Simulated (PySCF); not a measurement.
**C₄H₅N₃: runs on many settings**

Which settings matter for C₄H₅N₃ (`C=Cc1cnn[nH]1`), and how do bad ones show?

The runs use PySCF 2.14.0, with density-fitted response routines of our own; the level of theory stands in each step. All values are computed, except where a source is named. Atoms count from 0, in the outputs and in this text.

## Step 1: Starting geometry

12 atoms, charge 0, multiplicity 1; geometry from: GFN2-xTB.

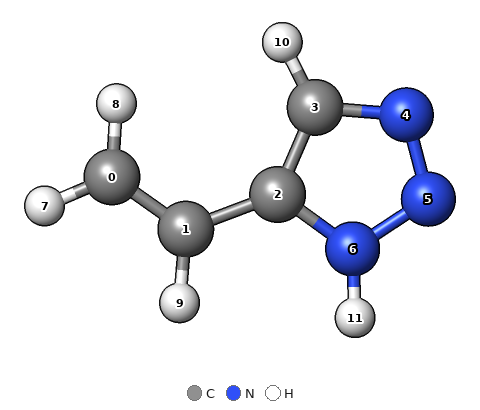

The starting geometry (carbon grey, nitrogen blue, hydrogen white), atoms numbered.

## Step 2: Nuclear shieldings: PBE0/pcSseg-1

What the job is given:

```
{"job": {"kind": "nmr", "xc": "PBE0", "basis": "pcSseg-1"}, "charge": 0, "multiplicity": 1}
C     -2.018666     0.490797    -0.305885
C     -1.110844    -0.249213     0.320953
C      0.307852    -0.140175     0.106101
C      1.099653     0.657637    -0.709350
N      2.385811     0.333053    -0.505331
N      2.457572    -0.598052     0.367287
N      1.225744    -0.906507     0.756101
H     -3.070373     0.373734    -0.112685
H     -1.740207     1.236020    -1.030748
H     -1.414762    -0.993333     1.047070
H      0.818207     1.419143    -1.405158
H      1.061211    -1.623790     1.445618
```

Level: GIAO PBE0/pcSseg-1 NMR shielding, non-relativistic, gas phase.

Started as:

```bash
$ OMP_NUM_THREADS=1 python probes_run.py task.json out
```

The driver reads the jobs from task.json and runs them one after another.

Log:

```text
coarse grid: 10632 points
cycle   1  E = -319.1359822009  dE =  1.424e+00  |g| = 4.349e-01  |ddm| = 3.436e+00
cycle   2  E = -319.0767239241  dE =  5.926e-02  |g| = 6.806e-01  |ddm| = 1.088e+00
cycle   3  E = -319.1802559337  dE = -1.035e-01  |g| = 1.271e-01  |ddm| = 6.740e-01
cycle   4  E = -319.1833840009  dE = -3.128e-03  |g| = 3.934e-02  |ddm| = 1.144e-01
cycle   5  E = -319.1837137096  dE = -3.297e-04  |g| = 1.171e-02  |ddm| = 3.899e-02
cycle   6  E = -319.1837389451  dE = -2.524e-05  |g| = 4.308e-03  |ddm| = 1.206e-02
cycle   7  E = -319.1837426356  dE = -3.690e-06  |g| = 1.254e-03  |ddm| = 3.842e-03
final grid: 104672 points
cycle   8  E = -319.2206210362  dE = -2.774e-05  |g| = 6.299e-03  |ddm| = 3.166e-02
cycle   9  E = -319.2206188878  dE =  2.148e-06  |g| = 7.094e-03  |ddm| = 1.194e-02
cycle  10  E = -319.2206301990  dE = -1.131e-05  |g| = 1.991e-03  |ddm| = 6.931e-03
cycle  11  E = -319.2206311094  dE = -9.104e-07  |g| = 1.856e-04  |ddm| = 1.723e-03
cycle  12  E = -319.2206311145  dE = -5.052e-09  |g| = 1.098e-04  |ddm| = 2.068e-04
cycle  13  E = -319.2206311169  dE = -2.424e-09  |g| = 2.160e-05  |ddm| = 8.827e-05
cycle  14  E = -319.2206311170  dE = -6.901e-11  |g| = 1.088e-05  |ddm| = 2.616e-05
converged SCF energy = -319.2206311170

GIAO shielding tensors (ppm)
atom      isotropic    diamagn.    paramagn.     s11        s22        s33       span
  0 C       62.744     254.901    -192.158    -48.342     68.664    167.909    216.251
  1 C       58.823     253.661    -194.838    -56.517     69.693    163.293    219.810
  2 C       44.068     253.563    -209.496    -20.106     16.754    135.555    155.661
  3 C       54.648     249.780    -195.131    -23.461     55.419    131.988    155.449
  4 N     -121.661     326.027    -447.688   -373.909   -184.547    193.472    567.381
  5 N     -130.097     312.954    -443.051   -398.381   -120.645    128.735    527.117
  6 N       15.442     326.043    -310.601   -136.391     77.583    105.134    241.525
  7 H       25.935      28.513      -2.579     23.574     24.876     29.355      5.781
  8 H       25.372      31.931      -6.559     23.154     23.414     29.547      6.393
  9 H       24.921      30.784      -5.862     21.978     24.161     28.625      6.647
 10 H       23.579      31.638      -8.059     20.966     22.904     26.868      5.902
 11 H       21.055      33.457     -12.402     17.985     21.311     23.869      5.884
```

Run time: 12 s. Hardware: 1 thread of Arm Neoverse V2, shared host; peak memory 0.66 GiB.

The references, computed at this level on geometries of the same kind, shield at (ppm): ¹H TMS 31.72, ¹³C TMS 186.9, ¹⁵N NH3 267.7. Their shielding less the atom's gives the shift. The references are single molecules in the gas phase, so shifts against H2O, NH3, PH3, H3PO4 or CFCl3 are not on the usual liquid scales and can be off by tens of ppm.

| atoms | environment | σ (ppm) | δ (ppm) | δ scaled to CDCl3 |
| --- | --- | --- | --- | --- |
| C2 | substituted aromatic carbon next to a ring nitrogen | 44.1 | 142.9 | 137.5 |
| C3 | aromatic CH next to a ring nitrogen | 54.6 | 132.3 | 127.2 |
| C1 | alkene CH | 58.8 | 128.1 | 123.1 |
| C0 | terminal =CH2 carbon | 62.7 | 124.2 | 119.3 |
| H11 | hydrogen on a pyrrole-type ring nitrogen | 21.05 | 10.66 | – |
| H10 | hydrogen on an aromatic CH next to a ring nitrogen | 23.58 | 8.14 | 7.78 |
| H9 | hydrogen on an alkene CH | 24.92 | 6.80 | 6.51 |
| H8 | hydrogen on a terminal =CH2 carbon | 25.37 | 6.35 | 6.09 |
| H7 | hydrogen on a terminal =CH2 carbon | 25.93 | 5.78 | 5.56 |
| N5 | pyridine-type nitrogen of an azole | -130.1 | 397.8 | – |
| N4 | pyridine-type nitrogen of an azole | -121.7 | 389.4 | – |
| N6 | pyrrole-type ring nitrogen | 15.4 | 252.3 | – |

The scaled column applies a straight-line fit of computed shieldings to shifts measured in CDCl3 (root-mean-square error 0.16 ppm for H, 1.9 ppm for C).

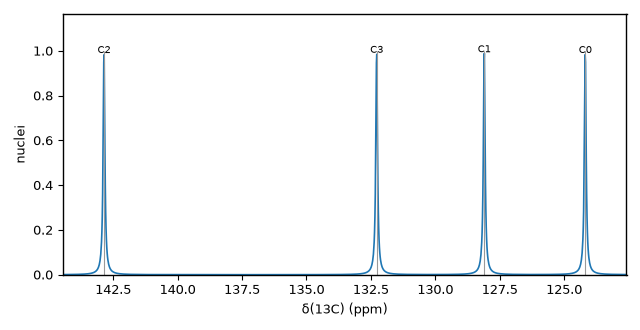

¹³C lines at the computed shifts, without couplings. Lines are broadened to a width of 0.08 ppm (Lorentzian).

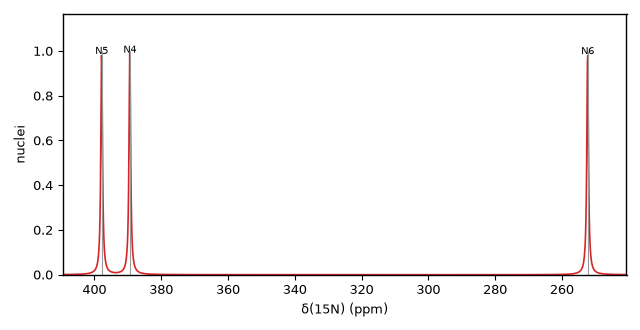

¹⁵N lines at the computed shifts, without couplings. Lines are broadened to a width of 0.58 ppm (Lorentzian).

The run also stored atomic charges by several schemes (e):

| atoms | Mulliken | IAO | Hirshfeld | ESP fit |
| --- | --- | --- | --- | --- |
| C0 | -0.10 | -0.30 | -0.08 | -0.34 |
| C1 | -0.13 | -0.15 | -0.05 | -0.36 |
| C2 | 0.15 | 0.03 | 0.02 | 0.09 |
| C3 | 0.03 | -0.12 | -0.04 | 0.16 |
| N4 | -0.25 | -0.18 | -0.14 | -0.31 |
| N5 | -0.04 | -0.10 | -0.09 | -0.28 |
| N6 | -0.31 | -0.13 | -0.01 | 0.14 |

ESP fit charges:

| atom | value (e) |
| --- | --- |
| C0 | -0.34 |
| C1 | -0.36 |
| C2 | 0.09 |
| C3 | 0.16 |
| N4 | -0.31 |
| N5 | -0.28 |
| N6 | 0.14 |
| H7 | 0.19 |
| H8 | 0.18 |
| H9 | 0.22 |
| H10 | 0.09 |
| H11 | 0.22 |

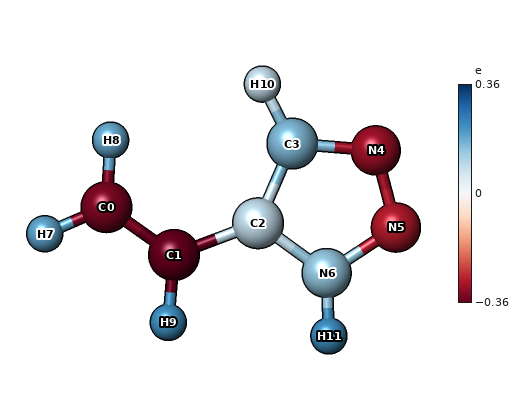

ESP fit charges, as colours on the atoms.

Mayer bond orders: C0–C1 1.94, C1–C2 1.10, C2–C3 1.39, C3–N4 1.38, N4–N5 1.48, N5–N6 1.19, N6–C2 1.04.

Ring of atoms C2, C3, N4, N5, N6: NICS(0) -12.3, NICS(1) -12.7, NICS(1)zz -32.2 ppm (means of both faces).

## Step 3: Excited states and response: PBE0/def2-SVPD

Same as in step 2 but for these lines:

```diff
@@ -1,2 +1,2 @@
-{"job": {"kind": "nmr", "xc": "PBE0", "basis": "pcSseg-1"}, "charge": 0, "multiplicity": 1}
+{"job": {"kind": "uv", "xc": "PBE0", "basis": "def2-SVPD", "nstates": 6, "ntriplets": 2}, "charge": 0, "multiplicity": 1}
 C     -2.018666     0.490797    -0.305885
```

Level: TDDFT PBE0/def2-SVPD, vertical, gas phase, core orbitals frozen in the response.

Log:

```text
coarse grid: 10632 points
cycle   1  E = -318.9609427790  dE =  1.358e+00  |g| = 4.204e-01  |ddm| = 6.184e+00
cycle   2  E = -318.8980280406  dE =  6.291e-02  |g| = 6.794e-01  |ddm| = 2.091e+00
cycle   3  E = -319.0048223661  dE = -1.068e-01  |g| = 1.170e-01  |ddm| = 1.338e+00
cycle   4  E = -319.0075352593  dE = -2.713e-03  |g| = 3.926e-02  |ddm| = 2.433e-01
cycle   5  E = -319.0078714310  dE = -3.362e-04  |g| = 1.194e-02  |ddm| = 8.601e-02
cycle   6  E = -319.0078980769  dE = -2.665e-05  |g| = 4.313e-03  |ddm| = 2.660e-02
cycle   7  E = -319.0079019546  dE = -3.878e-06  |g| = 1.330e-03  |ddm| = 7.874e-03
final grid: 104672 points
cycle   8  E = -319.0439410769  dE = -2.644e-05  |g| = 5.915e-03  |ddm| = 1.369e-01
cycle   9  E = -319.0439382095  dE =  2.867e-06  |g| = 6.951e-03  |ddm| = 2.850e-02
cycle  10  E = -319.0439496103  dE = -1.140e-05  |g| = 1.929e-03  |ddm| = 1.395e-02
cycle  11  E = -319.0439504954  dE = -8.851e-07  |g| = 1.745e-04  |ddm| = 3.756e-03
cycle  12  E = -319.0439505002  dE = -4.841e-09  |g| = 9.946e-05  |ddm| = 4.914e-04
cycle  13  E = -319.0439505023  dE = -2.074e-09  |g| = 2.025e-05  |ddm| = 1.964e-04
cycle  14  E = -319.0439505024  dE = -7.640e-11  |g| = 8.346e-06  |ddm| = 6.923e-05
converged SCF energy = -319.0439505024

Static polarisability (au): isotropic 69.021, principal 40.781 66.751 99.531

Singlet excitations
state   eV       nm        f      main configurations
  1   4.9623    249.9   0.00100   H-1->L 0.97
  2   5.2111    237.9   0.36712   H->L 0.96
  3   6.2585    198.1   0.00931   H-1->L+1 0.95
  4   6.3006    196.8   0.00298   H->L+1 0.54, H-2->L 0.39
  5   6.4238    193.0   0.00227   H->L+2 0.99
  6   6.7661    183.2   0.17870   H-2->L 0.54, H->L+1 0.36

Triplet excitations (Tamm-Dancoff, eV): 3.2096 4.5017
```

Run time: 19 s. Hardware: 1 thread of Arm Neoverse V2, shared host; peak memory 0.74 GiB.

The orbitals next to the gap, with their largest atomic shares:

| orbital | eV | atoms |
| --- | --- | --- |
| HOMO−3 | -9.61 | N5 46 %, N4 27 %, C3 6 % |
| HOMO−2 | -8.79 | N6 32 %, N4 24 %, C3 16 % |
| HOMO−1 | -7.64 | N4 48 %, N5 29 %, C3 10 % |
| HOMO | -7.03 | C0 20 %, N5 18 %, C3 18 % |
| LUMO | -1.37 | C0 27 %, C1 21 %, C2 11 % |
| LUMO+1 | 0.39 | N4 30 %, N5 26 %, N6 11 % |
| LUMO+2 | 0.50 | H11 32 %, H9 19 %, C1 17 % |

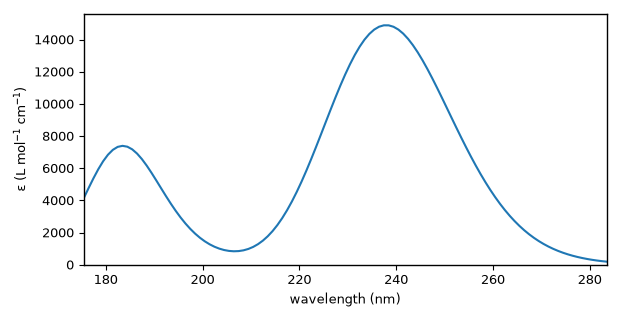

Absorption spectrum: each of the 6 states is a Gaussian band of 0.4 eV half-width at 1/e. Beyond the last state computed it falls off for lack of states.

Ground-state properties from the same run:

| property | computed |
| --- | --- |
| dipole moment (D) | 4.57 |
| polarisability (Å³) | 10.23 |
| HOMO–LUMO gap (eV) | 5.66 |
| −ε(HOMO) (eV) | 7.03 |

## Step 4: Nuclear shieldings: PW91/6-311+G(2d,p)

Same as in step 3 but for these lines:

```diff
@@ -1,2 +1,2 @@
-{"job": {"kind": "uv", "xc": "PBE0", "basis": "def2-SVPD", "nstates": 6, "ntriplets": 2}, "charge": 0, "multiplicity": 1}
+{"job": {"kind": "nmr", "xc": "PW91", "basis": "6-311+G(2d,p)", "pop": true}, "charge": 0, "multiplicity": 1}
 C     -2.018666     0.490797    -0.305885
```

With the program's defaults for keys left out, this is: GIAO PW91/6-311+G(2d,p) NMR shielding, non-relativistic, gas phase.

Log:

```text
coarse grid: 10632 points
cycle   1  E = -319.5471057545  dE =  1.180e+00  |g| = 5.420e-01  |ddm| = 4.175e+00
cycle   2  E = -319.3122163782  dE =  2.349e-01  |g| = 1.112e+00  |ddm| = 2.998e+00
cycle   3  E = -319.6013549938  dE = -2.891e-01  |g| = 3.184e-01  |ddm| = 2.171e+00
cycle   4  E = -319.6238257795  dE = -2.247e-02  |g| = 6.796e-02  |ddm| = 3.745e-01
cycle   5  E = -319.6245772287  dE = -7.514e-04  |g| = 3.442e-02  |ddm| = 1.013e-01
cycle   6  E = -319.6247603892  dE = -1.832e-04  |g| = 1.521e-02  |ddm| = 3.902e-02
cycle   7  E = -319.6248036985  dE = -4.331e-05  |g| = 6.120e-03  |ddm| = 2.472e-02
cycle   8  E = -319.6248128251  dE = -9.127e-06  |g| = 9.105e-04  |ddm| = 8.058e-03
final grid: 104672 points
cycle   9  E = -319.6118709455  dE = -6.182e-05  |g| = 9.171e-03  |ddm| = 2.198e-01
cycle  10  E = -319.6118341677  dE =  3.678e-05  |g| = 1.523e-02  |ddm| = 3.167e-02
cycle  11  E = -319.6118837334  dE = -4.957e-05  |g| = 5.232e-03  |ddm| = 2.081e-02
cycle  12  E = -319.6118905090  dE = -6.776e-06  |g| = 7.993e-04  |ddm| = 5.227e-03
cycle  13  E = -319.6118906089  dE = -9.988e-08  |g| = 4.124e-04  |ddm| = 1.167e-03
cycle  14  E = -319.6118906437  dE = -3.479e-08  |g| = 6.417e-05  |ddm| = 4.505e-04
cycle  15  E = -319.6118906439  dE = -2.567e-10  |g| = 5.356e-05  |ddm| = 1.341e-04
cycle  16  E = -319.6118906446  dE = -6.578e-10  |g| = 6.368e-06  |ddm| = 5.213e-05
converged SCF energy = -319.6118906446

GIAO shielding tensors (ppm)
atom      isotropic    diamagn.    paramagn.     s11        s22        s33       span
  0 C       66.294     256.592    -190.298    -35.098     67.973    166.007    201.104
  1 C       59.022     254.987    -195.965    -48.907     66.538    159.434    208.341
  2 C       44.732     253.373    -208.641    -17.677     20.331    131.543    149.220
  3 C       55.454     263.862    -208.408    -20.628     58.292    128.697    149.325
  4 N     -107.187     308.248    -415.435   -339.683   -164.164    182.286    521.969
  5 N     -111.144     307.290    -418.435   -349.115   -102.968    118.650    467.765
  6 N       18.029     331.421    -313.392   -124.332     82.178     96.243    220.575
  7 H       26.431      29.629      -3.199     24.407     25.544     29.341      4.933
  8 H       25.775      34.236      -8.460     23.911     24.193     29.223      5.312
  9 H       24.929      31.991      -7.062     22.288     23.714     28.785      6.496
 10 H       23.923      35.441     -11.519     21.739     22.199     27.829      6.090
 11 H       21.307      32.059     -10.751     18.787     20.758     24.378      5.590
```

Run time: 34 s. Hardware: 1 thread of Arm Neoverse V2, shared host; peak memory 0.67 GiB.

In short: δ C2 139.4, C3 128.7, C1 125.1, C0 117.9, H11 10.63, H10 8.01 ppm.

[end of part 1 of 2]
